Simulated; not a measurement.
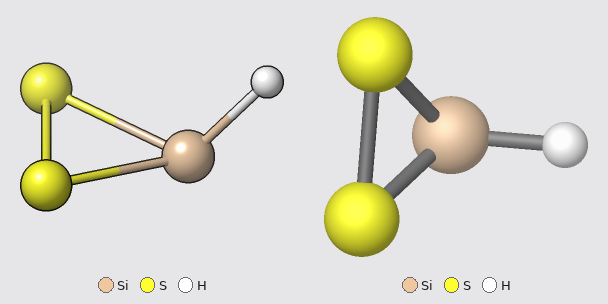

Figure made from data computed with an electronic-structure code.

The same structure drawn twice, from different directions.

Charge 0, doublet.

Describe the molecule.

Formula HS₂Si. As SMILES it reads `[SiH]1SS1`. Among its groups: Si–H bond. The point group is Cs. It is an open-shell species. Coordination, clear cases only: 1 Si trigonal pyramidal.

The PBE0-D4/def2-TZVP relaxation behind this (4 atoms in its input) took 19 s on 2 threads of Arm Neoverse V1. The host was shared, and the program was a development build.
